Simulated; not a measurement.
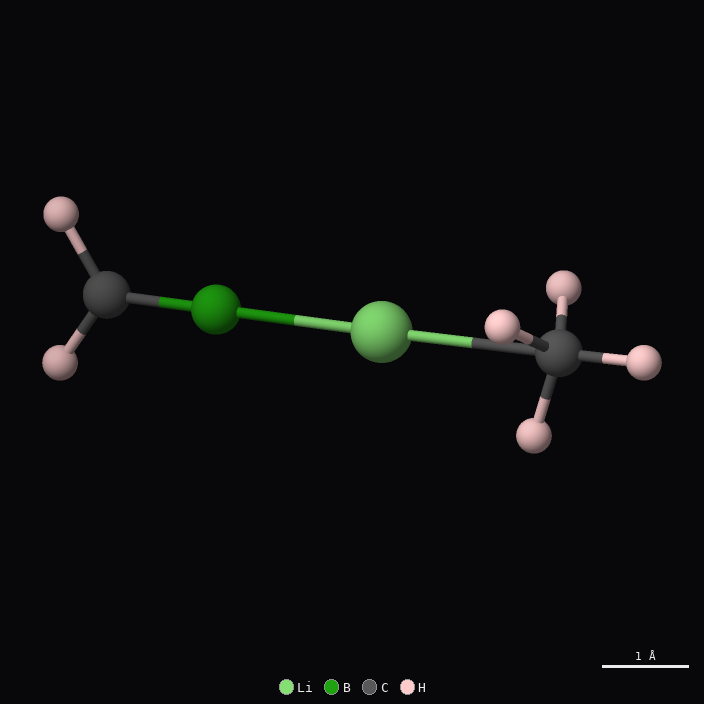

Rendered structure (ball-and-stick style). Every bond is drawn as one stick, whatever its order.

Computed geometry: PBE0-D4/def2-TZVP optimisation. No frequency run is at hand to confirm it as a minimum.

Question: Give the formula.

Answer: C2H6BLi, 10 atoms: 2 carbon, 6 hydrogen, 1 boron and 1 lithium.

Question: Count the bonded pairs by element.

Answer: 6 C–H, 1 B–Li, 1 C–B, 1 C–Li. Sticks follow a distance rule.

The parts below concern this one geometry. Atoms keep their numbers from picture to picture.

### Dipole moment

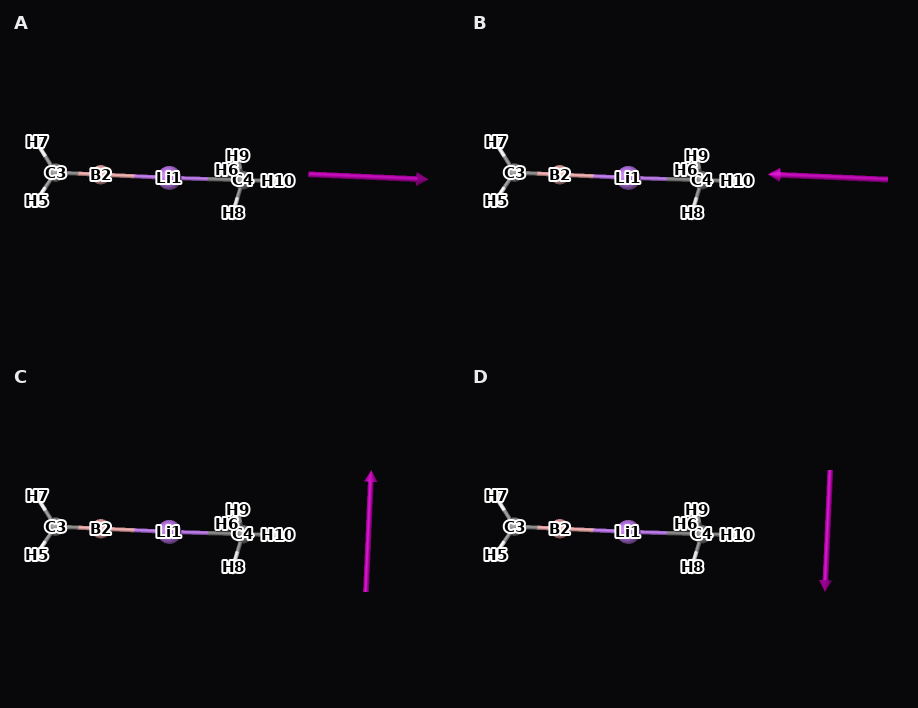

The same molecule four times, each with an arrow. No frequency run is at hand to confirm it as a minimum. Level of theory: RKS PBE0-D4/def2-TZVP.

Question: Which arrow points along the dipole moment, from the negative to the positive end?

Answer: A. The dipole moment is 7.86 D; it points from the side of H5, H7 to the side of H10 (the outermost atoms at the two ends).

### Electronic properties

No frequency run is at hand to confirm it as a minimum. Level of theory: RKS PBE0-D4/def2-TZVPP.

Question: Give the dispersion correction at this level.

Answer: −8.8 kJ/mol.

Question: What is the HOMO energy (Kohn–Sham orbital)?

Answer: −4.95 eV.

Question: Estimate the LUMO energy (Kohn–Sham orbital).

Answer: −0.60 eV.

### Charges

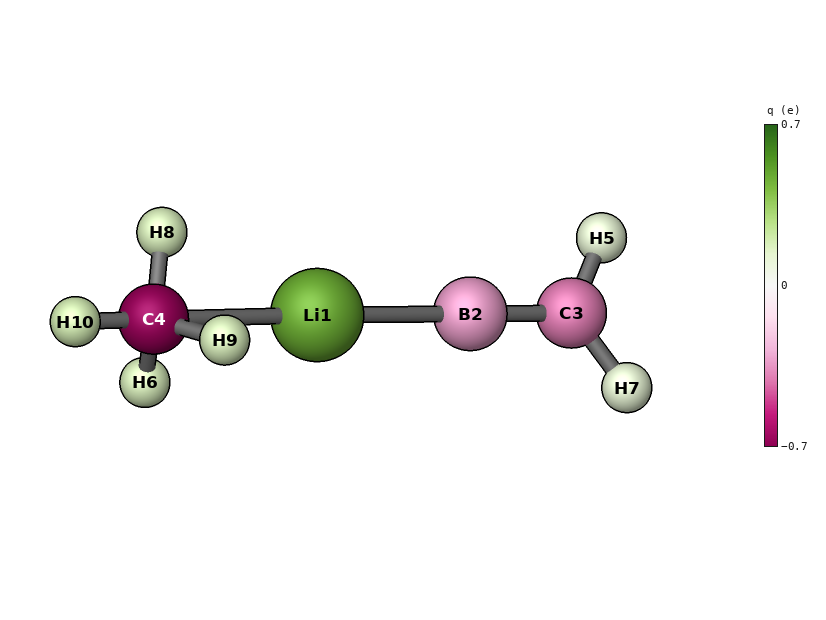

Atoms are coloured by their Mulliken charges. No frequency run is at hand to confirm it as a minimum. Method: RKS PBE0-D4/def2-TZVP.

Question: Which atom carries the highest charge (most positive or least negative)?

Answer: Li1 (0.46 e).

Question: And the lowest?

Answer: C4 (−0.67 e).

Give the Mulliken charges atom by atom.

```json
{"atom": "Li1", "value (e)": "0.46"}
{"atom": "B2", "value (e)": "−0.33"}
{"atom": "C3", "value (e)": "−0.40"}
{"atom": "C4", "value (e)": "−0.67"}
{"atom": "H5", "value (e)": "0.12"}
{"atom": "H6", "value (e)": "0.17"}
{"atom": "H7", "value (e)": "0.12"}
{"atom": "H8", "value (e)": "0.17"}
{"atom": "H9", "value (e)": "0.17"}
{"atom": "H10", "value (e)": "0.19"}
```

Mulliken values depend strongly on the basis set and can even reverse the polarity of a bond.

Wall time of the runs with 10 atoms in the input: PBE0-D4/def2-TZVPP, 2.3 s; PBE0-D4/def2-TZVP, 3.1 min. They ran on 2 threads of Arm Neoverse V2. Launch command: `dft run in.yaml --threads 2 --pin off --events-out ev --progress --plain --max-ram 4352MiB`. This isn't a like-for-like benchmark. The hosts were shared, so the times are rough. The program was a development build.
